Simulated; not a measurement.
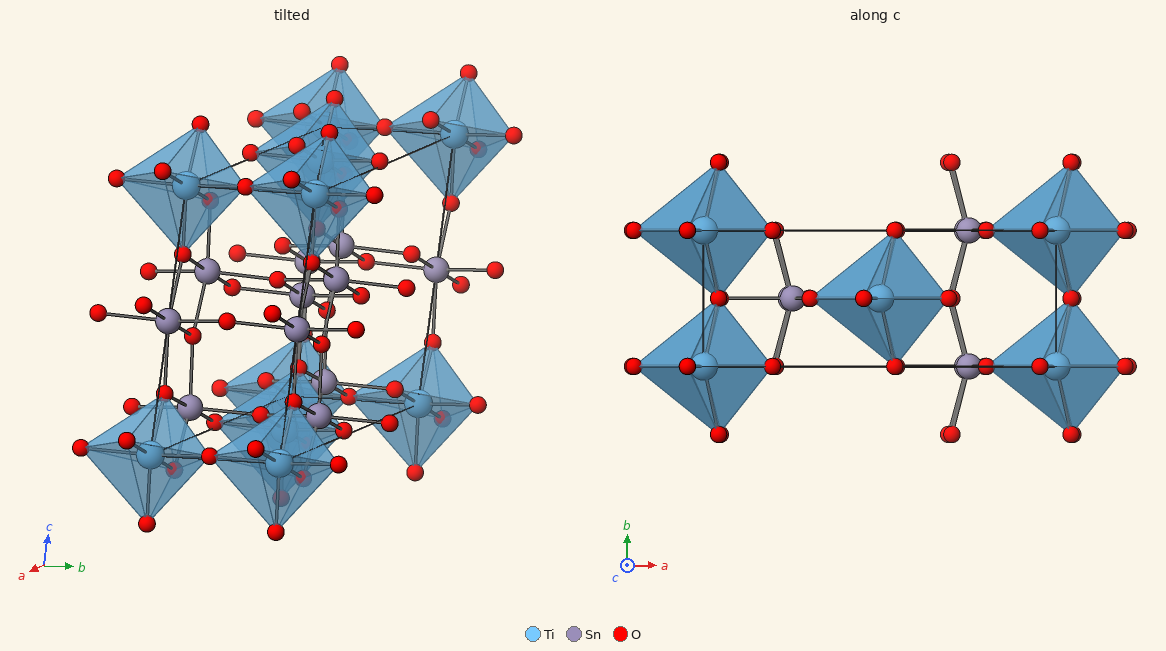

The image is a polyhedral drawing of a crystal, viewed slightly off an axis and along the c axis. The wireframe shows the conventional unit cell. Some atoms of the next cells are drawn as well.

TiSn3O8, space group Cm (No. 8), a = 10.919 Å, b = 3.933 Å, c = 7.848 Å, α = 90.00°, β = 111.00°, γ = 90.00°. The starting point was a structure type filled with these elements by a generator (whether the compound takes this form wasn't checked). Earlier steps of the study, as a rule a relaxation of our own, may have changed the cell and positions, so they can lie some per cent off the listed ones. A calculation with the program used it as input.

This one geometry was computed with an electronic-structure code (DFT, plane waves, PAW) at five levels of theory: HSE06, r2SCAN, PBE0, PBE with spin-orbit coupling and PBE. It was relaxed beforehand with r2SCAN.

**Which level gives the highest pressure at this volume, and what does that say about its equilibrium volume?**

Highest: PBE with spin-orbit coupling (6.3 GPa) and PBE (6.3 GPa), which points to the largest equilibrium volume. Lowest, with the smallest volume: HSE06 (-1.6 GPa) and PBE0 (-1.7 GPa). Levels within 0.5 GPa of each other can't be told apart.

**How does the band gap change with the level of theory?**

PBE with spin-orbit coupling: a gap of 2.52 eV, indirect; PBE: a gap of 2.53 eV, indirect; r2SCAN: a gap of 3.11 eV, indirect; HSE06: a gap of 4.16 eV, indirect; PBE0: a gap of 4.90 eV, indirect.

**Collect the results in a table.**

| level | cutoff (eV) | k-mesh of the run's cell | gap (eV) | pressure (GPa) |
| --- | --- | --- | --- | --- |
| HSE06 | 420 | 4×4×2 | 4.16 | -1.6 |
| r2SCAN | 500 | 8×8×4 | 3.11 | 0.0 |
| PBE0 | 420 | 4×4×2 | 4.90 | -1.7 |
| PBE with spin-orbit coupling | 420 | 8×8×4 | 2.52 | 6.3 |
| PBE | 420 | 8×8×4 | 2.53 | 6.3 |

Gaps are taken on the k-mesh, the band path or extra points of each run.

Time and hardware: 5 timed runs behind this (inputs of 12 atoms) took 7.3 to 65 s of wall time each (median 18 s), on one NVIDIA H100 GPU, with 2 threads of AMD EPYC 7R13 (Zen 3). Among them: PBE band structure, 7.3 s; r2SCAN single point, 18 s; HSE06 single point, 55 s; PBE0 single point, 65 s. This isn't a like-for-like benchmark. The hosts were shared, and the program was a development build.
